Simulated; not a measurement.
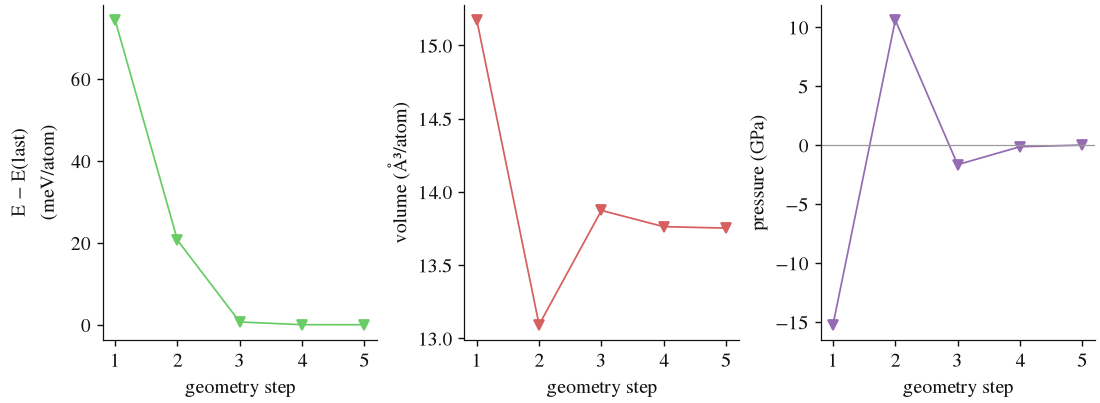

History of a geometry optimisation. Atoms and cell relax. A closing SCF on a freshly chosen basis isn't drawn.

```
crystal:
  lattice:
    - [4.233316, 0.0, 0.0]
    - [0.0, 4.233316, 0.0]
    - [0.0, 0.0, 4.233316]
  atoms:
    - { symbol: Ta, position: [0.0, 0.0, 0.0] }
    - { symbol: Ba, position: [0.5, 0.5, 0.5] }
    - { symbol: O, position: [0.5, 0.0, 0.0] }
    - { symbol: O, position: [0.0, 0.5, 0.0] }
    - { symbol: O, position: [0.0, 0.0, 0.5] }
  symmetry: { tolerance: 0.0003 }
kpoints:
  mp_grid: { grid: [4, 4, 4], shift: [0, 0, 0] }
magnetization:
  spin_polarized: false
scf:
  occupations: { method: fermi_dirac }
hamiltonian:
  pseudopotentials: { kind: paw }
  xc: r2scan
basis:
  ecutwfc: 500
output:
  forces: true
  stress: true
  eigenvalues: true
relax:
  max_steps: 40
  cell: {}
```

Launched with:
```bash
dft run input.yaml --threads 1 --pin off --max-ram 2560MiB --backend cpu --events-out ev --progress --plain --runs-dir out
```

**How did the optimisation end?**

The optimisation met its thresholds at geometry 5, counting the start as the first. The energy fell by about 74 meV/atom from the first step to the last. All forces vanish by symmetry, so only the cell moves.

**Was the starting cell too large or too small?**

The volume shrinks from 15.2 to 13.8 Å³ per atom (−9 %), overshooting to 13.1 at step 2, as the pressure goes from −15 GPa to about 0 GPa. The start was expanded.

Cost: the run behind this (5 atoms in its input) needed 13 s of wall time on one thread (processor not recorded). The program was a development build.
